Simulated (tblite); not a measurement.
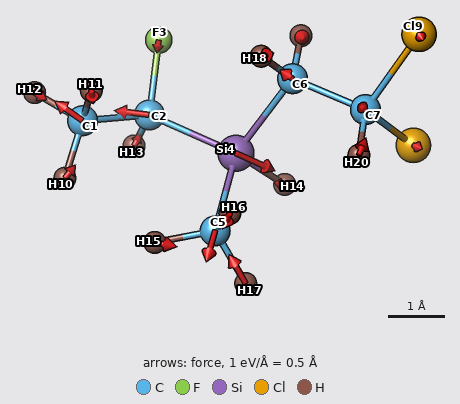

Starting geometry of C5H11Cl2FSi with the computed forces as red arrows. The picture is a ball-and-stick view, seen at a tilt.

Computed with tblite, GFN2-xTB geometry optimisation, gas phase. 

Q: What follows when this structure is relaxed?

A: It isn't relaxed: the largest force vector, on the Si atom, is 1.80 eV/Å. The final displacements have little in common with the starting forces (cosine between the two patterns 0.21). Over 152 geometry steps the energy falls by 0.526 eV. The largest move after the best rigid fit is that of an H atom, 1.14 Å. By element the largest moves are H 1.14 Å, Cl 0.63 Å, F 0.42 Å, C 0.40 Å, Si 0.25 Å. Near-neighbour distances that change, for instance: C–Si 1.865 → 1.932 Å, C–H 1.127 → 1.085 Å, C–Si 1.857 → 1.899 Å, C–Si 1.878 → 1.917 Å. Among the angles between lasting bonds that change: C–Si–H 106.1° → 112.4°, Cl–C–H 112.7° → 106.5°, C–Si–C 111.5° → 106.3°. Groups turn about C–Si by about 45°, C–Si by about 20°, C–Si by about 20°.

The GFN2-xTB geometry optimisation behind this (20 atoms in its input) needed 7.3 s on one thread of AMD EPYC, with a peak memory of 0.18 GiB. The host was shared, so the time is rough.
